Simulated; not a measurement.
# Glassy 72SiO₂-16K₂O-12SrO (mol %): density of states

Glassy 72SiO₂-16K₂O-12SrO (mol %). The cell has 92 atoms. It was melted and quenched with a classical force field, then relaxed with the functional used here. Computed with revPBE (a plane-wave cutoff of 420 eV and the Γ point alone). The curves show what each element contributes.

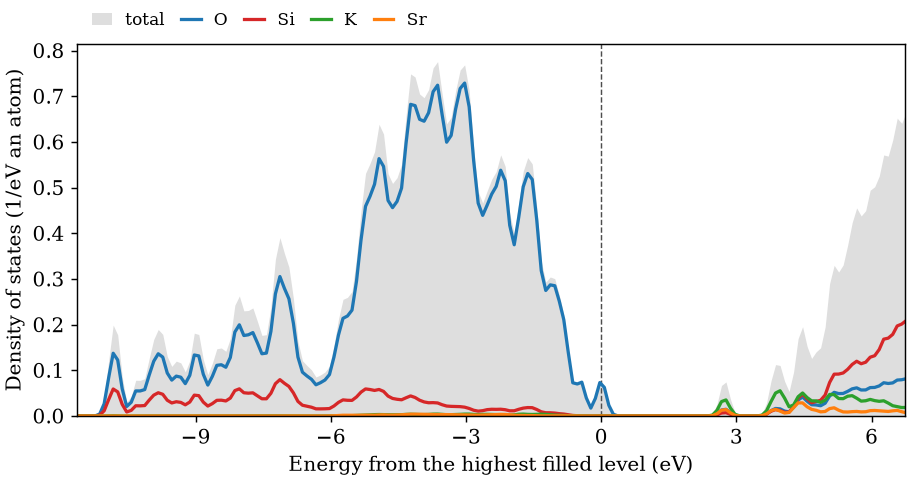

The gap between the highest filled and the lowest empty level is 2.7 eV. Only the Γ point was run; other k-points may narrow this a little. The uppermost 1.5 eV of filled states are almost all O p. Above the gap the curves fall short of the total, since atomic orbitals describe the empty states only in part. The lone peak at 2.7 eV is a single level: the Γ point catches only the bottom of that band, and more k-points would fill the empty stretch above it. revPBE as a rule gives too small a gap. This cell is one sample of the disorder; single levels at the edges of the gap, and with them its width, differ from sample to sample.

The run (SCF and DOS, revPBE, K10Sr4Si23O55, 92 atoms, k-mesh 1×1×1, cutoff 420 eV) took 20 s on 4 threads of Intel Xeon Platinum 8488C (Sapphire Rapids), shared host.
